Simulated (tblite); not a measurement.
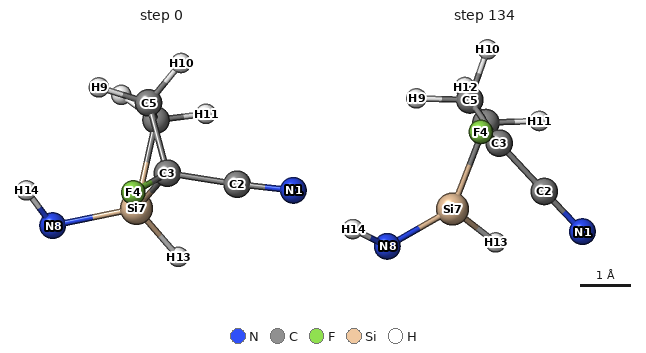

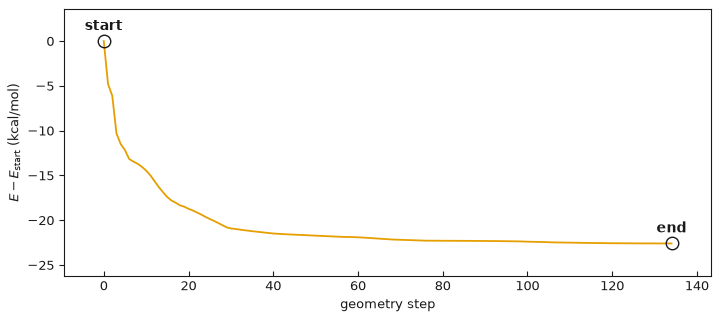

First and last geometry of a relaxation of C4H6FN2Si (multiplicity 2), with the history of the run. Style: ball-and-stick. Shown at a tilt.

Computed with GFN2-xTB geometry optimisation, gas phase in tblite 0.8.0. 

### Read the history and describe the run.

It converged. The energy falls by 22.6 kcal/mol in 134 geometry steps. The largest move after the best rigid fit is that of the F atom, 1.50 Å. By element the largest moves are F 1.50 Å, N 1.17 Å, H 0.94 Å, C 0.82 Å, Si 0.66 Å. Among the contacts that change: C–Si 1.913 → 3.256 Å, C–Si 2.424 → 2.865 Å, C–Si 2.799 → 3.183 Å, N–Si 1.749 → 1.608 Å. Bonds break, among them: C–Si (1.91 → 3.26 Å). Bond angles that change, for instance: C–C–Si 88.6° → 112.1°, C–Si–N 111.9° → 131.6°, Si–N–H 108.6° → 127.3°. Among other motions, groups turn about C–C by about 30°. Cost: 0.95 s on 1 thread of Arm Neoverse V1, on a shared host.
